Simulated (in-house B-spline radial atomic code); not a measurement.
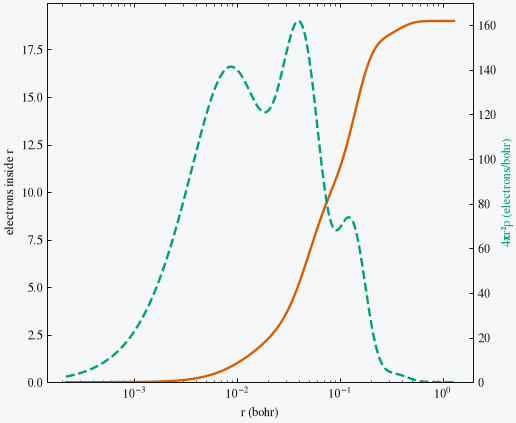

U⁷³⁺ (Z = 92, 19 electrons); electrons: [Ne] 3s2 3p5 3d1 5g1 (open shells shared over both j by 2j + 1). The calculation used an in-house B-spline radial code at this level: Dirac-Hartree-Fock, average of configuration, Fermi nucleus, basis-set limit.

```
Z = 92
electrons = 19.0
configuration = [Ne] 3s2 3p5 3d1 5g1
hamiltonian = dirac
method = hf
spin_polarised = False
nucleus = fermi
rms_radius = 5.8571
mass_number = 238
atomic_mass = 238.050786936
speed_of_light = 137.035999084
```

The plot shows the number of electrons inside radius r (solid) and the radial density 4πr²ρ (dashed).

> Read the plot.

The count levels off at 19 electrons. Half of them lie within 0.0752 bohr, 90 % within 0.201 bohr and 99 % within 0.461 bohr. The radial density has minima at 0.019 and 0.093 bohr, where the count stands at 2.1 and 10.8; these part the shells that the density resolves.

Cost: the run behind this took 0.49 s on one thread (processor not recorded).
